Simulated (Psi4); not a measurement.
## Run report: PO, geometry relaxation

PO (Phosphorus monoxide), multiplicity 2, SMILES O=[P], computed with r2SCAN/def2-SVP, UKS (Psi4 1.11).

The geometry comes from this level: GFN2-xTB (4 decimals).

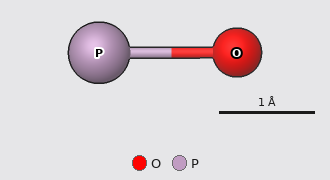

The structure as given in the input (ball-and-stick view, seen on its broad side).

Summary

| quantity | value |
| --- | --- |
| outcome | converged |
| total energy | −416.299874 hartree |
| basis functions | 32 |
| ⟨S²⟩ | 0.754 |
| dipole moment | 1.97 D |
| hardware | 1 thread of Intel Xeon (Granite Rapids), 128 GiB of memory available, shared host |
| wall time | 86 s |
| peak memory | 0.44 GiB |

Input (op_ase.py)
```python
import numpy as np
from ase.calculators.psi4 import Psi4
from ase.io import read
from ase.optimize import FIRE

a = read('op.sdf')
calc = Psi4(atoms=a, method='r2scan', basis='def2-SVP', memory='1600MB', num_threads=1, charge=0, multiplicity=2, label='calc', reference='uks')
a.calc = calc

opt = FIRE(a)
done = opt.run(fmax=0.05, steps=40)
print('converged:', done)
for s, p in zip(a.symbols, a.positions):
    print(f'{s:2s} {p[0]:12.6f} {p[1]:12.6f} {p[2]:12.6f}')
```

File op.sdf
```

     RDKit          3D

  2  1  0  0  0  0  0  0  0  0999 V2000
    0.0000    0.0000    0.0000 O   0  0  0  0  0  1  0  0  0  0  0  0
    0.0000    0.0000    1.4551 P   0  0  0  0  0  1  0  0  0  0  0  0
  2  1  1  0
M  RAD  2   1   2   2   3
M  END
$$$$
```

Launched with:
```bash
python op_ase.py
```

Output
```
gradient() will perform analytic gradient computation.

   => Loading Basis Set <=

    Name: DEF2-SVP
    Role: ORBITAL
    Keyword: BASIS

         ---------------------------------------------------------
                                   SCF
                              UKS Reference
                        1 Threads,   1525 MiB Core
         ---------------------------------------------------------

  ==> Geometry <==

    Molecular point group: c1
    Full point group: C_inf_v

    Geometry (in Angstrom), charge = 0, multiplicity = 2:

       Center              X                  Y                   Z               Mass
    ------------   -----------------  -----------------  -----------------  -----------------
         O           -0.000000000006    -0.000000000000    -0.990445407853    15.994914619570
         P            0.000000000003     0.000000000000     0.511468052694    30.973761998420

  Running in c1 symmetry.

  Rotational constants: A = ************  B =      0.70850  C =      0.70850 [cm^-1]
  Rotational constants: A = ************  B =  21240.25962  C =  21240.25962 [MHz]
  Nuclear repulsion =   42.280242469671620

  Charge       = 0
  Multiplicity = 2
  Electrons    = 23
  Nalpha       = 12
  Nbeta        = 11

  ==> Algorithm <==

  SCF Algorithm Type is DF.
  DIIS enabled.
  MOM disabled.
  Fractional occupation disabled.
  Guess Type is SAD.
  Energy threshold   = 1.00e-08
  Density threshold  = 1.00e-08
  Integral threshold = 1.00e-12

  ==> Primary Basis <==

  Basis Set: DEF2-SVP
    Blend: DEF2-SVP
    Number of shells: 14
    Number of basis functions: 32
    Number of Cartesian functions: 34
    Spherical Harmonics?: true
    Max angular momentum: 2

  ==> DFT Potential <==

   => LibXC <=

    Version 7.1.2

   => Composite Functional: R2SCAN <=

    r2SCAN Meta-GGA XC Functional  (0.1021/acs.jpclett.0c02405)

    Deriv               =              1
    GGA                 =           TRUE
    Meta                =           TRUE

    Exchange Hybrid     =          FALSE
    MP2 Hybrid          =          FALSE

   => Exchange Functionals <=

    1.0000   XC_MGGA_X_R2SCAN

   => Correlation Functionals <=

    1.0000   XC_MGGA_C_R2SCAN

   => LibXC Density Thresholds  <==

    XC_MGGA_C_R2SCAN:  1.00E-15
    XC_MGGA_X_R2SCAN:  1.00E-11

   => Molecular Quadrature <=

    Radial Scheme          =       TREUTLER
    Pruning Scheme         =           NONE
    Nuclear Scheme         =       TREUTLER

    Blocking Scheme        =         OCTREE
    BS radius alpha        =              1
    Pruning alpha          =              1
    Radial Points          =             75
    Spherical Points       =            302
    Total Points           =          42226
    Total Blocks           =            392
    Max Points             =            255
    Max Functions          =             32
    Weights Tolerance      =       1.00E-15

   => Loading Basis Set <=

    Name: (DEF2-SVP AUX)
    Role: JKFIT
    Keyword: DF_BASIS_SCF

  ==> Integral Setup <==

  DFHelper Memory: AOs need 0.002 GiB; user supplied 1.028 GiB.
  SCF_SUBTYPE=INCORE selected. In-core MEM_DF algorithm will be used.
  Using in-core AOs.

  ==> MemDFJK: Density-Fitted J/K Matrices <==

    J tasked:                   Yes
    K tasked:                    No
    wK tasked:                   No
    Memory [MiB]:              1052
    Algorithm:                 Core
    Schwarz Cutoff:           1E-12
    Mask sparsity (%):       0.1953
    Fitting Condition:        1E-10

   => Auxiliary Basis Set <=

  Basis Set: (DEF2-SVP AUX)
    Blend: DEF2-UNIVERSAL-JKFIT
    Number of shells: 63
    Number of basis functions: 205
    Number of Cartesian functions: 248
    Spherical Harmonics?: true
    Max angular momentum: 4

  Cached 100.0% of DFT collocation blocks in 0.090 [GiB].

  Minimum eigenvalue in the overlap matrix is 3.0070232195E-02.
  Reciprocal condition number of the overlap matrix is 9.5403593290E-03.
    Using symmetric orthogonalization.

  ==> Pre-Iterations <==

  SCF Guess: Superposition of Atomic Densities via on-the-fly atomic UHF (no occupation information).

   -------------------------
    Irrep   Nso     Nmo
   -------------------------
     A         32      32
   -------------------------
    Total      32      32
   -------------------------

  ==> Iterations <==

                           Total Energy        Delta E     RMS |[F,P]|

   @DF-UKS iter SAD:  -415.94935357309197   -4.15949e+02   0.00000e+00
   @DF-UKS iter   1:  -416.09458536323410   -1.45232e-01   2.14205e-02 ADIIS/DIIS
   @DF-UKS iter   2:  -413.79406777709443    2.30052e+00   6.26847e-02 ADIIS/DIIS
   @DF-UKS iter   3:  -416.21355438476326   -2.41949e+00   1.43642e-02 ADIIS/DIIS
   @DF-UKS iter   4:  -416.29754321682509   -8.39888e-02   2.14955e-03 ADIIS/DIIS
   @DF-UKS iter   5:  -416.29983836649780   -2.29515e-03   2.20696e-04 ADIIS/DIIS
   @DF-UKS iter   6:  -416.29987034743755   -3.19809e-05   4.28469e-05 DIIS
   @DF-UKS iter   7:  -416.29987250572827   -2.15829e-06   2.10507e-05 DIIS
   @DF-UKS iter   8:  -416.29987342769886   -9.21971e-07   9.32792e-06 DIIS
   @DF-UKS iter   9:  -416.29987374621152   -3.18513e-07   4.98154e-06 DIIS
   @DF-UKS iter  10:  -416.29987378743340   -4.12219e-08   5.17685e-07 DIIS
   @DF-UKS iter  11:  -416.29987378833704   -9.03640e-10   2.65596e-07 DIIS
   @DF-UKS iter  12:  -416.29987378838143   -4.43947e-11   5.32070e-08 DIIS
   @DF-UKS iter  13:  -416.29987378838865   -7.21911e-12   2.98039e-08 DIIS
   @DF-UKS iter  14:  -416.29987378839542   -6.76437e-12   2.88333e-08 DIIS
   @DF-UKS iter  15:  -416.29987378840434   -8.92442e-12   2.88211e-08 DIIS
   @DF-UKS iter  16:  -416.29987378848716   -8.28209e-11   2.87670e-08 DIIS
   @DF-UKS iter  17:  -416.29987379006468   -1.57752e-09   3.41410e-08 DIIS
   @DF-UKS iter  18:  -416.29987378993724    1.27443e-10   3.15739e-08 DIIS
   @DF-UKS iter  19:  -416.29987379256073   -2.62349e-09   1.48681e-07 DIIS
   @DF-UKS iter  20:  -416.29987379397767   -1.41694e-09   3.99017e-07 DIIS
   @DF-UKS iter  21:  -416.29987379344027    5.37398e-10   1.41403e-06 DIIS
   @DF-UKS iter  22:  -416.29987378639674    7.04352e-09   3.17788e-07 DIIS
   @DF-UKS iter  23:  -416.29987379184956   -5.45282e-09   4.02268e-07 DIIS
   @DF-UKS iter  24:  -416.29987379490501   -3.05545e-09   8.32551e-07 DIIS
   @DF-UKS iter  25:  -416.29987379511317   -2.08161e-10   7.18996e-07 DIIS
   @DF-UKS iter  26:  -416.29987379527279   -1.59616e-10   5.89488e-07 DIIS
   @DF-UKS iter  27:  -416.29987379557974   -3.06954e-10   2.17660e-07 DIIS
   @DF-UKS iter  28:  -416.29987379563920   -5.94582e-11   6.40544e-08 DIIS
   @DF-UKS iter  29:  -416.29987379565102   -1.18234e-11   1.90128e-08 DIIS
   @DF-UKS iter  30:  -416.29987379565148   -4.54747e-13   1.62166e-08 DIIS
   @DF-UKS iter  31:  -416.29987379565165   -1.70530e-13   4.39604e-09 DIIS
  Energy and wave function converged.

  ==> Post-Iterations <==

   Electrons on quadrature grid:
      Nalpha   =   12.0000017944 ; deviation = 1.794e-06
      Nbeta    =   11.0000013453 ; deviation = 1.345e-06
      Ntotal   =   23.0000031397 ; deviation = 3.140e-06

   @Spin Contamination Metric:   3.666808466E-03
   @S^2 Expected:                7.500000000E-01
   @S^2 Observed:                7.536668085E-01
   @S   Expected:                5.000000000E-01
   @S   Observed:                5.000000000E-01

    Orbital Energies [Eh]
    ---------------------

    Alpha Occupied:

       1A    -76.809750     2A    -18.996997     3A     -6.536817
       4A     -4.688450     5A     -4.683049     6A     -4.682430
       7A     -0.969801     8A     -0.518965     9A     -0.367222
      10A     -0.361133    11A     -0.355478    12A     -0.171069

    Alpha Virtual:

      13A     -0.151824    14A      0.026398    15A      0.235566
      16A      0.479418    17A      0.489364    18A      0.494823
      19A      0.512068    20A      0.564924    21A      0.565765
      22A      0.579170    23A      0.803264    24A      0.983206
      25A      0.996613    26A      1.079613    27A      1.198777
      28A      2.581702    29A      2.584053    30A      2.733197
      31A      2.739057    32A      3.273105

    Beta Occupied:

       1A    -76.806183     2A    -18.987844     3A     -6.534619
       4A     -4.686552     5A     -4.680595     6A     -4.674103
       7A     -0.955590     8A     -0.490631     9A     -0.354851
      10A     -0.338102    11A     -0.326489

    Beta Virtual:

      12A     -0.138793    13A     -0.096601    14A      0.046665
      15A      0.269190    16A      0.527182    17A      0.539849
      18A      0.540690    19A      0.558261    20A      0.576994
      21A      0.591967    22A      0.628253    23A      0.817211
      24A      1.004923    25A      1.024929    26A      1.095816
      27A      1.219347    28A      2.617227    29A      2.617689
      30A      2.748081    31A      2.771615    32A      3.294236

    Final Occupation by Irrep:
              A
    DOCC [    11 ]
    SOCC [     1 ]
    NA   [    12 ]
    NB   [    11 ]

  @DF-UKS Final Energy:  -416.29987379565165

   => Energetics <=

    Nuclear Repulsion Energy =             42.2802424696716201
    One-Electron Energy =                -658.9498424727873953
    Two-Electron Energy =                 232.0710835433401371
    DFT Exchange-Correlation Energy =     -31.7013573358760077
    Empirical Dispersion Energy =           0.0000000000000000
    VV10 Nonlocal Energy =                  0.0000000000000000
    Total Energy =                       -416.2998737956516493

  UHF NO Occupations:
  HONO-2 :   10  A 1.9995345
  HONO-1 :   11  A 1.9987270
  HONO-0 :   12  A 1.0000000
  LUNO+0 :   13  A 0.0012730
  LUNO+1 :   14  A 0.0004655
  LUNO+2 :   15  A 0.0000645
  LUNO+3 :   16  A 0.0000187

Computation Completed

Properties will be evaluated at   0.000000,   0.000000,   0.000000 [a0]

Properties computed using the SCF density matrix

 Multipole Moments:

 ------------------------------------------------------------------------------------
     Multipole            Electronic (a.u.)      Nuclear  (a.u.)        Total (a.u.)
 ------------------------------------------------------------------------------------

 L = 1.  Multiply by 2.5417464519 to convert [e a0] to [Debye]
 Dipole X            :          0.0000000           -0.0000000           -0.0000000
 Dipole Y            :          0.0000000           -0.0000000            0.0000000
 Dipole Z            :          1.2505166           -0.4753464            0.7751702
 Magnitude           :                                                    0.7751702

 ------------------------------------------------------------------------------------

	total time  =          4 seconds =       0.07 minutes

         ------------------------------------------------------------
                                   SCF GRAD
         ------------------------------------------------------------

  ==> Geometry <==

    Molecular point group: c1
    Full point group: C_inf_v

    Geometry (in Angstrom), charge = 0, multiplicity = 2:

       Center              X                  Y                   Z               Mass
    ------------   -----------------  -----------------  -----------------  -----------------
         O           -0.000000000006    -0.000000000000    -0.990445407853    15.994914619570
         P            0.000000000003     0.000000000000     0.511468052694    30.973761998420

  Nuclear repulsion =   42.280242469671620

  ==> Basis Set <==

  Basis Set: DEF2-SVP
    Blend: DEF2-SVP
    Number of shells: 14
    Number of basis functions: 32
    Number of Cartesian functions: 34
    Spherical Harmonics?: true
    Max angular momentum: 2

  ==> DFJKGrad: Density-Fitted SCF Gradients <==

    Gradient:                    1
    J tasked:                  Yes
    K tasked:                   No
    wK tasked:                  No
    Integrals threads:           1
    Memory [MiB]:             1144
    Schwarz Cutoff:          1E-12
    Fitting Condition:       1E-10

   => Auxiliary Basis Set <=

  Basis Set: (DEF2-SVP AUX)
    Blend: DEF2-UNIVERSAL-JKFIT
    Number of shells: 63
    Number of basis functions: 205
    Number of Cartesian functions: 248
    Spherical Harmonics?: true
    Max angular momentum: 4

  ==> DFT Potential <==

   => LibXC <=

    Version 7.1.2

   => Composite Functional: R2SCAN <=

    r2SCAN Meta-GGA XC Functional  (0.1021/acs.jpclett.0c02405)

    Deriv               =              1
    GGA                 =           TRUE
    Meta                =           TRUE

    Exchange Hybrid     =          FALSE
    MP2 Hybrid          =          FALSE

   => Exchange Functionals <=

    1.0000   XC_MGGA_X_R2SCAN

   => Correlation Functionals <=

    1.0000   XC_MGGA_C_R2SCAN

   => LibXC Density Thresholds  <==

    XC_MGGA_C_R2SCAN:  1.00E-15
    XC_MGGA_X_R2SCAN:  1.00E-11

   => Molecular Quadrature <=

    Radial Scheme          =       TREUTLER
    Pruning Scheme         =           NONE
    Nuclear Scheme         =       TREUTLER

    Blocking Scheme        =         OCTREE
    BS radius alpha        =              1
    Pruning alpha          =              1
    Radial Points          =             75
    Spherical Points       =            302
    Total Points           =          42226
    Total Blocks           =            392
    Max Points             =            255
    Max Functions          =             32
    Weights Tolerance      =       1.00E-15

  -Total Gradient:
     Atom            X                  Y                   Z
    ------   -----------------  -----------------  -----------------
       1        0.000000000000    -0.000000000007    -0.000806518900
       2       -0.000000000000     0.000000000007    -0.000596558928

	total time  =          0 seconds =       0.00 minutes
```

Standard output
```
Step     Time          Energy          fmax
FIRE:    0 18:26:09   -11328.026958        3.204373
FIRE:    1 18:26:15   -11328.088923        0.943710
FIRE:    2 18:26:20   -11328.092540        0.698271
FIRE:    3 18:26:23   -11328.096106        0.258009
FIRE:    4 18:26:27   -11328.095829        0.345474
FIRE:    5 18:26:31   -11328.095940        0.321997
FIRE:    6 18:26:34   -11328.096125        0.277212
FIRE:    7 18:26:38   -11328.096331        0.214528
FIRE:    8 18:26:43   -11328.096495        0.139070
FIRE:    9 18:26:48   -11328.096567        0.056962
FIRE:   10 18:26:52   -11328.096532        0.093561
FIRE:   11 18:26:56   -11328.096532        0.092475
FIRE:   12 18:26:59   -11328.096534        0.090398
FIRE:   13 18:27:03   -11328.096538        0.087368
FIRE:   14 18:27:05   -11328.096541        0.083336
FIRE:   15 18:27:10   -11328.096546        0.078498
FIRE:   16 18:27:15   -11328.096550        0.072917
FIRE:   17 18:27:19   -11328.096556        0.066759
FIRE:   18 18:27:23   -11328.096625        0.059171
FIRE:   19 18:27:26   -11328.096563        0.050842
FIRE:   20 18:27:30   -11328.096568        0.041473
converged: True
O     -0.000000    -0.000000    -0.021386
P      0.000000     0.000000     1.480528
```

Trajectory as extended XYZ (Å, eV, eV/Å), 21 frames, from step=0 to step=20
```
2
Properties=species:S:1:pos:R:3:forces:R:3 step=0 energy=-11328.02705
O     0.0000    0.0000    0.0000    0.0000   0.0000  -3.0972
P     0.0000    0.0000    1.4551    0.0000   0.0000   3.2044
2
Properties=species:S:1:pos:R:3:forces:R:3 step=1 energy=-11328.08901
O     0.0000    0.0000   -0.0416    0.0000   0.0000   0.9437
P     0.0000    0.0000    1.4766    0.0000   0.0000  -0.8808
2
Properties=species:S:1:pos:R:3:forces:R:3 step=2 energy=-11328.09263
O     0.0000    0.0000   -0.0385    0.0000   0.0000   0.6983
P     0.0000    0.0000    1.4750    0.0000   0.0000  -0.6330
2
Properties=species:S:1:pos:R:3:forces:R:3 step=3 energy=-11328.09620
O     0.0000    0.0000   -0.0333    0.0000   0.0000   0.2580
P     0.0000    0.0000    1.4723    0.0000   0.0000  -0.1883
2
Properties=species:S:1:pos:R:3:forces:R:3 step=4 energy=-11328.09592
O     0.0000    0.0000   -0.0274    0.0000   0.0000  -0.2692
P     0.0000    0.0000    1.4693    0.0000   0.0000   0.3455
2
Properties=species:S:1:pos:R:3:forces:R:3 step=5 energy=-11328.09603
O     0.0000    0.0000   -0.0277    0.0000   0.0000  -0.2461
P     0.0000    0.0000    1.4694    0.0000   0.0000   0.3220
2
Properties=species:S:1:pos:R:3:forces:R:3 step=6 energy=-11328.09622
O     0.0000    0.0000   -0.0282    0.0000   0.0000  -0.2019
P     0.0000    0.0000    1.4696    0.0000   0.0000   0.2772
2
Properties=species:S:1:pos:R:3:forces:R:3 step=7 energy=-11328.09642
O     0.0000    0.0000   -0.0288    0.0000   0.0000  -0.1400
P     0.0000    0.0000    1.4700    0.0000   0.0000   0.2145
2
Properties=species:S:1:pos:R:3:forces:R:3 step=8 energy=-11328.09659
O     0.0000    0.0000   -0.0297    0.0000   0.0000  -0.0655
P     0.0000    0.0000    1.4704    0.0000   0.0000   0.1391
2
Properties=species:S:1:pos:R:3:forces:R:3 step=9 energy=-11328.09666
O     0.0000    0.0000   -0.0306    0.0000   0.0000   0.0155
P     0.0000    0.0000    1.4709    0.0000   0.0000   0.0570
2
Properties=species:S:1:pos:R:3:forces:R:3 step=10 energy=-11328.09662
O     0.0000    0.0000   -0.0315    0.0000   0.0000   0.0936
P     0.0000    0.0000    1.4713    0.0000   0.0000  -0.0221
2
Properties=species:S:1:pos:R:3:forces:R:3 step=11 energy=-11328.09662
O     0.0000    0.0000   -0.0314    0.0000   0.0000   0.0925
P     0.0000    0.0000    1.4713    0.0000   0.0000  -0.0209
2
Properties=species:S:1:pos:R:3:forces:R:3 step=12 energy=-11328.09663
O     0.0000    0.0000   -0.0314    0.0000   0.0000   0.0904
P     0.0000    0.0000    1.4713    0.0000   0.0000  -0.0188
2
Properties=species:S:1:pos:R:3:forces:R:3 step=13 energy=-11328.09663
O     0.0000    0.0000   -0.0314    0.0000   0.0000   0.0874
P     0.0000    0.0000    1.4713    0.0000   0.0000  -0.0158
2
Properties=species:S:1:pos:R:3:forces:R:3 step=14 energy=-11328.09663
O     0.0000    0.0000   -0.0313    0.0000   0.0000   0.0833
P     0.0000    0.0000    1.4713    0.0000   0.0000  -0.0117
2
Properties=species:S:1:pos:R:3:forces:R:3 step=15 energy=-11328.09664
O     0.0000    0.0000   -0.0313    0.0000   0.0000   0.0785
P     0.0000    0.0000    1.4713    0.0000   0.0000  -0.0068
2
Properties=species:S:1:pos:R:3:forces:R:3 step=16 energy=-11328.09664
O     0.0000    0.0000   -0.0312    0.0000   0.0000   0.0729
P     0.0000    0.0000    1.4712    0.0000   0.0000  -0.0011
2
Properties=species:S:1:pos:R:3:forces:R:3 step=17 energy=-11328.09665
O     0.0000    0.0000   -0.0312    0.0000   0.0000   0.0668
P     0.0000    0.0000    1.4712    0.0000   0.0000   0.0051
2
Properties=species:S:1:pos:R:3:forces:R:3 step=18 energy=-11328.09672
O     0.0000    0.0000   -0.0311    0.0000   0.0000   0.0592
P     0.0000    0.0000    1.4711    0.0000   0.0000   0.0123
2
Properties=species:S:1:pos:R:3:forces:R:3 step=19 energy=-11328.09666
O     0.0000    0.0000   -0.0310    0.0000   0.0000   0.0508
P     0.0000    0.0000    1.4711    0.0000   0.0000   0.0212
2
Properties=species:S:1:pos:R:3:forces:R:3 step=20 energy=-11328.09666
O     0.0000    0.0000   -0.0309    0.0000   0.0000   0.0415
P     0.0000    0.0000    1.4710    0.0000   0.0000   0.0307
```

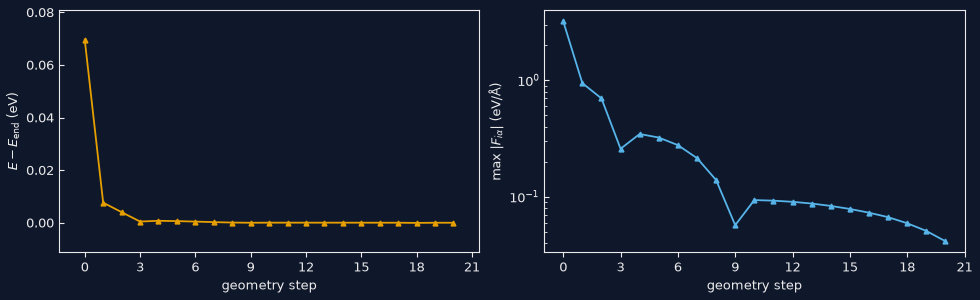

Progress of the relaxation, step by step (steps are counted from 0).

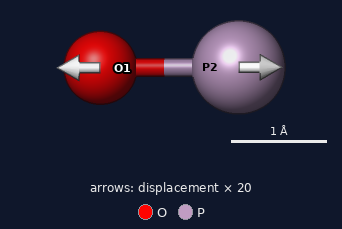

The starting structure with the displacements as white arrows, magnified 20 times (ball-and-stick view, seen at an oblique angle). The two geometries are laid on each other by the best rigid fit. The energy falls by 0.070 eV in 20 geometry steps. The largest force component goes from 3.2 to 0.041 eV/Å. The largest moves after the best rigid fit, 0.023 Å, are those of O1 and P2. Largest moves by element: O 0.023 Å, P 0.023 Å. Among the contacts that change: O1–P2 1.455 → 1.502 Å. (Atoms are counted from 1 in the order of the input.)
